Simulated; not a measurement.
# Geometry relaxation, with input and output: CClF$_{2}$NSi (charge +1)

- system: CClF$_{2}$NSi, charge +1, multiplicity 2
- method: HF/STO-3G, UHF

The geometry was optimised with HF/STO-3G. Figures and captions count atoms from 1; the log counts them from 0 in places.

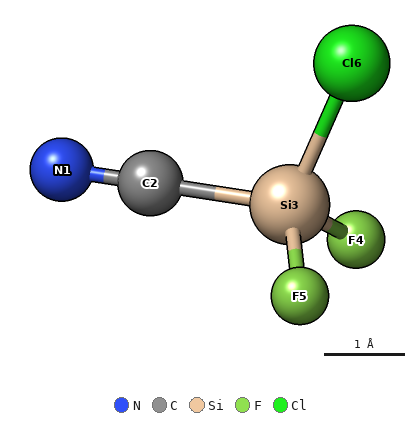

The structure as given in the input (ball-and-stick view, seen at a tilt; atoms are numbered from 1 in the order of the input).

Key numbers:

```json
{"quantity": "outcome", "value": "converged"}
{"quantity": "total energy", "value": "−1027.163921 hartree"}
{"quantity": "basis functions", "value": "38"}
{"quantity": "largest force", "value": "0.006 eV/Å"}
{"quantity": "⟨S²⟩", "value": "1.121"}
{"quantity": "SCF solution under orbital rotations", "value": "stable"}
{"quantity": "hardware", "value": "1 thread of Arm Neoverse V2, 24 GiB of memory available, shared host"}
{"quantity": "wall time", "value": "22 s"}
{"quantity": "peak memory", "value": "0.13 GiB"}
```

⟨S²⟩ is 1.12 against 0.75 for a pure state: the solution is spin-contaminated.

The input:
```yaml
crystal:
  periodic: [false, false, false]
  atoms:
    - symbol: N
      position_ang: [1.936198, -1.088898, 1.096909]
    - symbol: C
      position_ang: [1.037415, -0.607390, 0.552646]
    - symbol: Si
      position_ang: [-0.374450, 0.147457, -0.304503]
    - symbol: F
      position_ang: [-1.518551, -0.931433, -0.545792]
    - symbol: F
      position_ang: [0.079149, 0.731158, -1.713309]
    - symbol: Cl
      position_ang: [-1.117861, 1.685105, 0.867848]
basis:
  gaussian:
    orbitals: STO-3G
total_charge: 1
magnetization:
  spin_polarized: true
  initial_magnetization: 1
hamiltonian:
  xc: hf
relax: {}
```

Launch command:
```bash
dft run job.yaml --threads 1 --pin off --max-ram 3480MiB --events-out events.jsonl --progress --plain --runs-dir runs
```

What the program printed:
```
The last accepted step is kept in runs//last_step.txt (removed where the run ends without a failure and the disk answers)
Functional definition: HF
  name "HF"
  exchange = exact_x
  correlation = 0
528 factors; integrals over basis functions are off by at most 6.2e-6 eV
mean field evaluation 1: about -27941.7240 eV, gradient 2.8e1 eV
mean field evaluation 2: about -27941.7663 eV, gradient 2.8e1 eV
mean field evaluation 4: about -27948.5781 eV, gradient 3.1e0 eV
mean field evaluation 8: about -27948.7032 eV, gradient 3.2e-1 eV
mean field evaluation 16: about -27949.3214 eV, gradient 4.3e-2 eV
mean field evaluation 32: about -27949.4512 eV, gradient 3.8e-5 eV
mean field evaluation 64: about -27948.3572 eV, gradient 4.3e-1 eV
mean field evaluation 96: about -27949.4468 eV, gradient 2.0e-1 eV
mean field evaluation 128: about -27948.2450 eV, gradient 5.5e0 eV
mean field evaluation 160: about -27949.4381 eV, gradient 1.3e-1 eV
mean field evaluation 192: about -27949.4192 eV, gradient 5.2e-1 eV
mean field evaluation 224: about -27949.4325 eV, gradient 5.3e-1 eV
mean field evaluation 256: about -27948.3136 eV, gradient 9.8e-2 eV
mean field evaluation 288: about -27947.5673 eV, gradient 1.7e0 eV
mean field evaluation 320: about -27948.6624 eV, gradient 3.0e-1 eV
mean field -27949.45525720 eV, -1027.1235358808 hartree, gradient 3.2e-6 eV, S^2 0.849541; 9 other end points of the search recorded, 0 dependent functions left out
the calculation of the forces begins
reference -27949.45525720 eV, -1027.1235358808 hartree; 31, 30 occupied and 7, 8 virtual orbitals, 528 factors
relax step   1: F+E_penalty+E_count = -27949.45525720 eV  Δ(F+E_penalty+E_count) = +0.000e0 eV  max|allowed force component| = 5.574e0 eV/Å  Δτ_max = 0.0000 Å  (817 SCF iters, accepted)
these checks for a lower state are left out or cut short: starts, cluster_reference, orbital_swaps, neighbouring_geometries, increment
528 factors; integrals over basis functions are off by at most 6.5e-6 eV
mean field evaluation 352: about -27950.3731 eV, gradient 7.4e-4 eV
mean field -27950.37431027 eV, -1027.1573104583 hartree, gradient 2.4e-6 eV, S^2 0.990955; 1 other end points of the search recorded, 0 dependent functions left out
the calculation of the forces begins
reference -27950.37431027 eV, -1027.1573104583 hartree; 31, 30 occupied and 7, 8 virtual orbitals, 528 factors
relax step   2: F+E_penalty+E_count = -27950.37431027 eV  Δ(F+E_penalty+E_count) = -9.191e-1 eV  max|allowed force component| = 1.698e0 eV/Å  Δτ_max = 0.1671 Å  (147 SCF iters, accepted)
these checks for a lower state are left out or cut short: starts, cluster_reference, orbital_swaps, neighbouring_geometries, increment
528 factors; integrals over basis functions are off by at most 6.6e-6 eV
mean field evaluation 384: about -27950.5032 eV, gradient 1.3e-5 eV
mean field -27950.50317350 eV, -1027.1620460948 hartree, gradient 7.9e-6 eV, S^2 1.051480; 1 other end points of the search recorded, 0 dependent functions left out
the calculation of the forces begins
reference -27950.50317350 eV, -1027.1620460948 hartree; 31, 30 occupied and 7, 8 virtual orbitals, 528 factors
relax step   3: F+E_penalty+E_count = -27950.50317350 eV  Δ(F+E_penalty+E_count) = -1.289e-1 eV  max|allowed force component| = 1.026e0 eV/Å  Δτ_max = 0.0980 Å  (123 SCF iters, accepted)
these checks for a lower state are left out or cut short: starts, cluster_reference, orbital_swaps, neighbouring_geometries, increment
528 factors; integrals over basis functions are off by at most 6.8e-6 eV
mean field evaluation 416: about -27950.5447 eV, gradient 6.0e-4 eV
mean field -27950.54465227 eV, -1027.1635704114 hartree, gradient 1.1e-6 eV, S^2 1.165110; 1 other end points of the search recorded, 0 dependent functions left out
the calculation of the forces begins
reference -27950.54465227 eV, -1027.1635704114 hartree; 31, 30 occupied and 7, 8 virtual orbitals, 528 factors
relax step   4: F+E_penalty+E_count = -27950.54465227 eV  Δ(F+E_penalty+E_count) = -4.148e-2 eV  max|allowed force component| = 2.062e-1 eV/Å  Δτ_max = 0.0892 Å  (131 SCF iters, accepted)
these checks for a lower state are left out or cut short: starts, cluster_reference, orbital_swaps, neighbouring_geometries, increment
528 factors; integrals over basis functions are off by at most 6.7e-6 eV
mean field -27950.55231928 eV, -1027.1638521686 hartree, gradient 2.2e-6 eV, S^2 1.146656; 1 other end points of the search recorded, 0 dependent functions left out
the calculation of the forces begins
reference -27950.55231928 eV, -1027.1638521686 hartree; 31, 30 occupied and 7, 8 virtual orbitals, 528 factors
relax step   5: F+E_penalty+E_count = -27950.55231928 eV  Δ(F+E_penalty+E_count) = -7.667e-3 eV  max|allowed force component| = 1.235e-1 eV/Å  Δτ_max = 0.0601 Å  (116 SCF iters, accepted)
these checks for a lower state are left out or cut short: starts, cluster_reference, orbital_swaps, neighbouring_geometries, increment
528 factors; integrals over basis functions are off by at most 6.7e-6 eV
mean field evaluation 448: about -27950.5526 eV, gradient 5.1e-4 eV
mean field -27950.55262480 eV, -1027.1638633965 hartree, gradient 8.7e-6 eV, S^2 1.136687; 1 other end points of the search recorded, 0 dependent functions left out
the calculation of the forces begins
reference -27950.55262480 eV, -1027.1638633965 hartree; 31, 30 occupied and 7, 8 virtual orbitals, 528 factors
relax step   6: F+E_penalty+E_count = -27950.55262480 eV  Δ(F+E_penalty+E_count) = -3.055e-4 eV  max|allowed force component| = 8.401e-2 eV/Å  Δτ_max = 0.0139 Å  (111 SCF iters, accepted)
these checks for a lower state are left out or cut short: starts, cluster_reference, orbital_swaps, neighbouring_geometries, increment
528 factors; integrals over basis functions are off by at most 6.7e-6 eV
mean field evaluation 480: about -27950.5507 eV, gradient 1.6e-1 eV
mean field -27950.55324695 eV, -1027.1638862601 hartree, gradient 7.3e-6 eV, S^2 1.132806; 1 other end points of the search recorded, 0 dependent functions left out
the calculation of the forces begins
reference -27950.55324695 eV, -1027.1638862601 hartree; 31, 30 occupied and 7, 8 virtual orbitals, 528 factors
relax step   7: F+E_penalty+E_count = -27950.55324695 eV  Δ(F+E_penalty+E_count) = -6.222e-4 eV  max|allowed force component| = 6.408e-2 eV/Å  Δτ_max = 0.0078 Å  (112 SCF iters, accepted)
these checks for a lower state are left out or cut short: starts, cluster_reference, orbital_swaps, neighbouring_geometries, increment
528 factors; integrals over basis functions are off by at most 6.7e-6 eV
mean field -27950.55349755 eV, -1027.1638954694 hartree, gradient 9.8e-6 eV, S^2 1.114043; 1 other end points of the search recorded, 0 dependent functions left out
the calculation of the forces begins
reference -27950.55349755 eV, -1027.1638954694 hartree; 31, 30 occupied and 7, 8 virtual orbitals, 528 factors
relax step   8: F+E_penalty+E_count = -27950.55349755 eV  Δ(F+E_penalty+E_count) = -2.506e-4 eV  max|allowed force component| = 1.797e-1 eV/Å  Δτ_max = 0.0183 Å  (103 SCF iters, accepted)
these checks for a lower state are left out or cut short: starts, cluster_reference, orbital_swaps, neighbouring_geometries, increment
528 factors; integrals over basis functions are off by at most 6.7e-6 eV
mean field evaluation 512: about -27950.5541 eV, gradient 2.5e-5 eV
mean field -27950.55411280 eV, -1027.1639180794 hartree, gradient 8.5e-6 eV, S^2 1.120006; 1 other end points of the search recorded, 0 dependent functions left out
the calculation of the forces begins
reference -27950.55411280 eV, -1027.1639180794 hartree; 31, 30 occupied and 7, 8 virtual orbitals, 528 factors
relax step   9: F+E_penalty+E_count = -27950.55411280 eV  Δ(F+E_penalty+E_count) = -6.153e-4 eV  max|allowed force component| = 4.731e-2 eV/Å  Δτ_max = 0.0077 Å  (110 SCF iters, accepted)
these checks for a lower state are left out or cut short: starts, cluster_reference, orbital_swaps, neighbouring_geometries, increment
528 factors; integrals over basis functions are off by at most 6.7e-6 eV
mean field evaluation 544: about -27950.5517 eV, gradient 1.0e-3 eV
mean field -27950.55418192 eV, -1027.1639206195 hartree, gradient 8.1e-6 eV, S^2 1.121315; 1 other end points of the search recorded, 0 dependent functions left out
the calculation of the forces begins
reference -27950.55418192 eV, -1027.1639206195 hartree; 31, 30 occupied and 7, 8 virtual orbitals, 528 factors
relax step  10: F+E_penalty+E_count = -27950.55418192 eV  Δ(F+E_penalty+E_count) = -6.912e-5 eV  max|allowed force component| = 4.575e-3 eV/Å  Δτ_max = 0.0045 Å  (112 SCF iters, accepted)
528 factors; integrals over basis functions are off by at most 6.7e-6 eV
mean field evaluation 576: about -27950.3538 eV, gradient 1.5e0 eV
mean field evaluation 608: about -27950.4836 eV, gradient 6.5e-1 eV
mean field evaluation 640: about -27949.5407 eV, gradient 4.8e-2 eV
mean field evaluation 672: about -27949.5401 eV, gradient 1.3e-2 eV
mean field evaluation 704: about -27944.6008 eV, gradient 1.1e1 eV
mean field evaluation 736: about -27944.1312 eV, gradient 2.1e0 eV
mean field evaluation 768: about -27950.4669 eV, gradient 3.3e-1 eV
mean field evaluation 800: about -27950.5340 eV, gradient 2.7e-1 eV
```

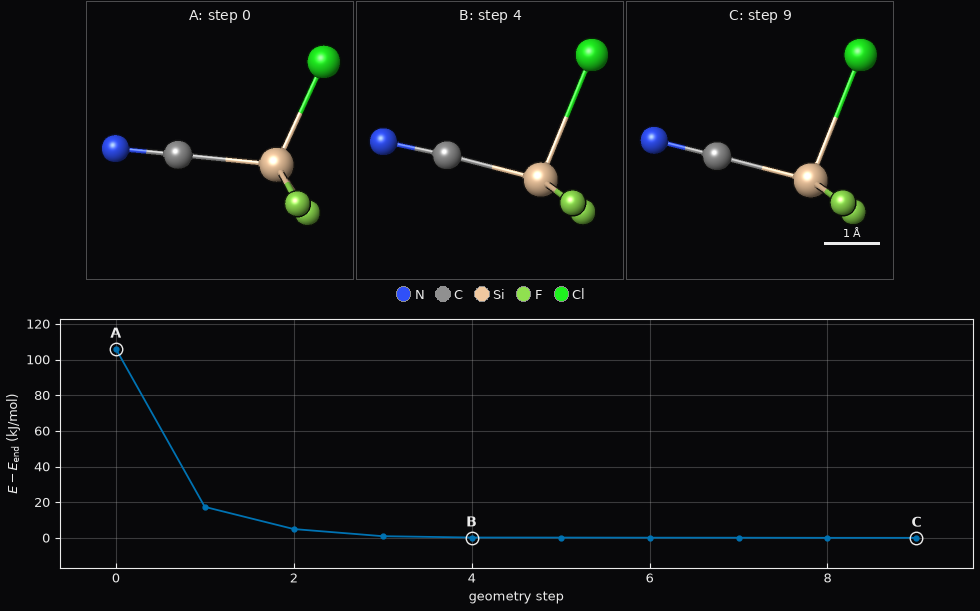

Frames of the relaxation (ball-and-stick view, seen on its broad side) above the curves, on which the letters mark them (the first geometry is step 0 here and step 1 in the log).

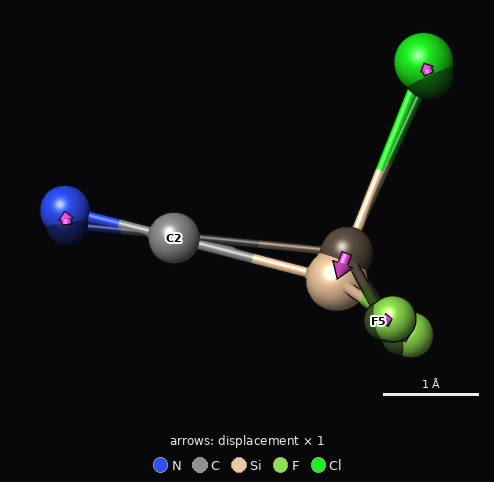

Start (faint) and end (solid) with the displacements as pink arrows, at true length (ball-and-stick view, seen on its broad side). The two geometries are laid on each other by the best rigid fit. The largest move after the best rigid fit is that of Si3, 0.31 Å. By element the largest moves are Si 0.31 Å, N 0.15 Å, Cl 0.14 Å, F 0.11 Å, C 0.03 Å. Distances before and after: Si3–Cl6 2.072 → 2.470 Å, C2–Si3 1.816 → 1.776 Å, N1–C2 1.156 → 1.191 Å, Si3–F4 1.591 → 1.570 Å. Among the angles that change: F4–Si3–Cl6 109.3° → 97.6°, C2–Si3–Cl6 108.7° → 97.0°, C2–Si3–F4 110.4° → 120.1°. Over 9 geometry steps the energy falls by 106.0 kJ/mol. Largest force component: 5.6 eV/Å at the start, 0.0046 eV/Å at the end. (Atoms are counted from 1 in the order of the input.)

```
mean field -27950.55418192 eV, -1027.1639206195 hartree, gradient 8.2e-6 eV, S^2 1.121315; 7 other end points of the search recorded, 0 dependent functions left out
the calculation of the forces begins
reference -27950.55418192 eV, -1027.1639206195 hartree; 31, 30 occupied and 7, 8 virtual orbitals, 528 factors
Total energy: -27950.55418192 eV, -1027.1639206195 hartree
Atom 0 at     1.948386    -1.007158     1.229989 Å, force     0.000643    -0.000199     0.000597 eV/Å
Atom 1 at     1.052964    -0.630029     0.541687 Å, force    -0.004575     0.001362    -0.004320 eV/Å
Atom 2 at    -0.279769    -0.075210    -0.492021 Å, force     0.000234    -0.000921    -0.000992 eV/Å
Atom 3 at    -1.617712    -0.893152    -0.559903 Å, force     0.003076     0.001188     0.001980 eV/Å
Atom 4 at     0.017444     0.808423    -1.754790 Å, force     0.000886    -0.001091     0.003580 eV/Å
Atom 5 at    -1.079413     1.733124     0.988837 Å, force    -0.000264    -0.000339    -0.000844 eV/Å
Dipole moment:    -0.268548     0.116846    -0.201105 e Å
```

Trajectory as extended XYZ (Å, eV, eV/Å), 10 frames, from step=1 to step=10:
```
6
Properties=species:S:1:pos:R:3:forces:R:3 step=1 energy=-27949.45526
N     1.9362   -1.0889    1.0969    1.4043  -0.8357   0.7316
C     1.0374   -0.6074    0.5526   -2.0484   1.7063  -0.3734
Si   -0.3745    0.1475   -0.3045    2.8937  -5.5744  -3.9782
F    -1.5186   -0.9314   -0.5458   -0.2669   0.6420   0.3958
F     0.0791    0.7312   -1.7133   -0.3525   0.5530   0.4583
Cl   -1.1179    1.6851    0.8678   -1.6301   3.5088   2.7660
6
Properties=species:S:1:pos:R:3:forces:R:3 step=2 energy=-27950.37431
N     1.9544   -1.0436    1.1863    0.5483  -0.2669   0.3703
C     1.0533   -0.6100    0.5707   -1.1850   0.7318  -0.5795
Si   -0.3247    0.0266   -0.4087    0.5861  -1.6981  -1.6162
F    -1.5934   -0.9268   -0.5938    0.5685   0.7585   0.4005
F     0.0311    0.7636   -1.7809   -0.2456  -0.0886   0.9954
Cl   -1.0787    1.7262    0.9801   -0.2723   0.5633   0.4296
6
Properties=species:S:1:pos:R:3:forces:R:3 step=3 energy=-27950.50317
N     1.9601   -1.0220    1.2249    0.3154  -0.1234   0.2560
C     1.0626   -0.6193    0.5703   -0.6138   0.2438  -0.4928
Si   -0.2851   -0.0473   -0.4595   -0.2880  -0.4437  -1.0260
F    -1.6330   -0.8902   -0.5739    0.7806   0.4198   0.1832
F     0.0037    0.8130   -1.7699   -0.0476  -0.4420   0.7883
Cl   -1.0664    1.7017    0.9620   -0.1467   0.3455   0.2912
6
Properties=species:S:1:pos:R:3:forces:R:3 step=4 energy=-27950.54465
N     1.9791   -1.0579    1.1998   -0.2062   0.1165  -0.1163
C     1.0655   -0.6328    0.5549    0.1030  -0.0478   0.0728
Si   -0.2769   -0.0559   -0.4606    0.0541  -0.1721  -0.1710
F    -1.6110   -0.8834   -0.5419    0.0523   0.0028   0.0233
F     0.0214    0.8152   -1.7347    0.0231  -0.0275   0.0446
Cl   -1.1363    1.7508    0.9361   -0.0264   0.1282   0.1465
6
Properties=species:S:1:pos:R:3:forces:R:3 step=5 energy=-27950.55232
N     1.9599   -1.0291    1.2144   -0.1235   0.0806  -0.0543
C     1.0524   -0.6205    0.5546    0.0887  -0.0698   0.0220
Si   -0.2810   -0.0664   -0.4811   -0.0110  -0.0442  -0.0780
F    -1.6134   -0.8959   -0.5604    0.0549   0.0479   0.0304
F     0.0204    0.8042   -1.7542   -0.0082  -0.0177   0.0765
Cl   -1.0964    1.7436    0.9805   -0.0009   0.0033   0.0035
6
Properties=species:S:1:pos:R:3:forces:R:3 step=6 energy=-27950.55263
N     1.9569   -1.0212    1.2216   -0.0701   0.0556  -0.0167
C     1.0532   -0.6220    0.5534    0.0631  -0.0840  -0.0333
Si   -0.2767   -0.0765   -0.4896   -0.0625   0.0533  -0.0096
F    -1.6191   -0.8895   -0.5567    0.0626  -0.0054  -0.0031
F     0.0160    0.8120   -1.7516    0.0173  -0.0525   0.0300
Cl   -1.0883    1.7331    0.9766   -0.0104   0.0330   0.0328
6
Properties=species:S:1:pos:R:3:forces:R:3 step=7 energy=-27950.55325
N     1.9562   -1.0223    1.2192   -0.0537   0.0473  -0.0062
C     1.0524   -0.6218    0.5527    0.0479  -0.0641  -0.0257
Si   -0.2783   -0.0734   -0.4874   -0.0446   0.0276  -0.0217
F    -1.6162   -0.8930   -0.5591    0.0446   0.0127   0.0110
F     0.0181    0.8078   -1.7534    0.0066  -0.0269   0.0388
Cl   -1.0904    1.7386    0.9817   -0.0008   0.0034   0.0038
6
Properties=species:S:1:pos:R:3:forces:R:3 step=8 energy=-27950.55350
N     1.9502   -1.0088    1.2301    0.0377  -0.0208   0.0220
C     1.0563   -0.6343    0.5401   -0.1547   0.0816  -0.0955
Si   -0.2815   -0.0737   -0.4922    0.1797  -0.0638   0.1550
F    -1.6166   -0.8923   -0.5582   -0.0794  -0.0393  -0.0072
F     0.0180    0.8086   -1.7527    0.0085   0.0522  -0.0714
Cl   -1.0845    1.7365    0.9867    0.0082  -0.0099  -0.0029
6
Properties=species:S:1:pos:R:3:forces:R:3 step=9 energy=-27950.55411
N     1.9498   -1.0105    1.2272    0.0046   0.0031   0.0106
C     1.0529   -0.6285    0.5438   -0.0290   0.0039  -0.0342
Si   -0.2801   -0.0745   -0.4916    0.0418  -0.0070   0.0473
F    -1.6167   -0.8935   -0.5593   -0.0212  -0.0110  -0.0014
F     0.0183    0.8079   -1.7540    0.0030   0.0142  -0.0191
Cl   -1.0823    1.7350    0.9876    0.0009  -0.0031  -0.0032
6
Properties=species:S:1:pos:R:3:forces:R:3 step=10 energy=-27950.55418
N     1.9484   -1.0072    1.2300    0.0006  -0.0002   0.0006
C     1.0530   -0.6300    0.5417   -0.0046   0.0014  -0.0043
Si   -0.2798   -0.0752   -0.4920    0.0002  -0.0009  -0.0010
F    -1.6177   -0.8932   -0.5599    0.0031   0.0012   0.0020
F     0.0174    0.8084   -1.7548    0.0009  -0.0011   0.0036
Cl   -1.0794    1.7331    0.9888   -0.0003  -0.0003  -0.0008
```

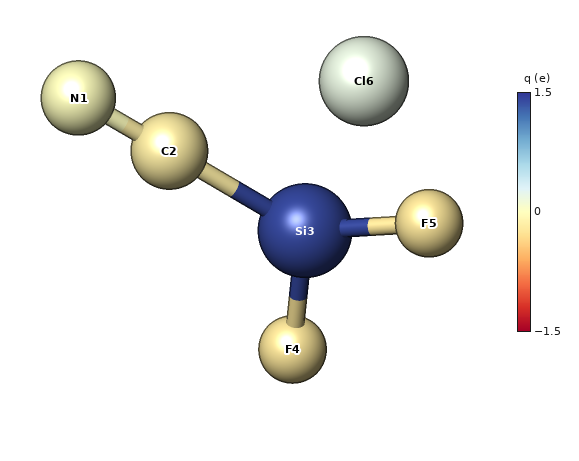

Mulliken charges, as the colour of each atom (ball-and-stick view, seen at a tilt; atoms are numbered from 1 in the order of the input). By element: N 0.00, C −0.16, Si +1.40, F −0.22 and Cl +0.19 e.
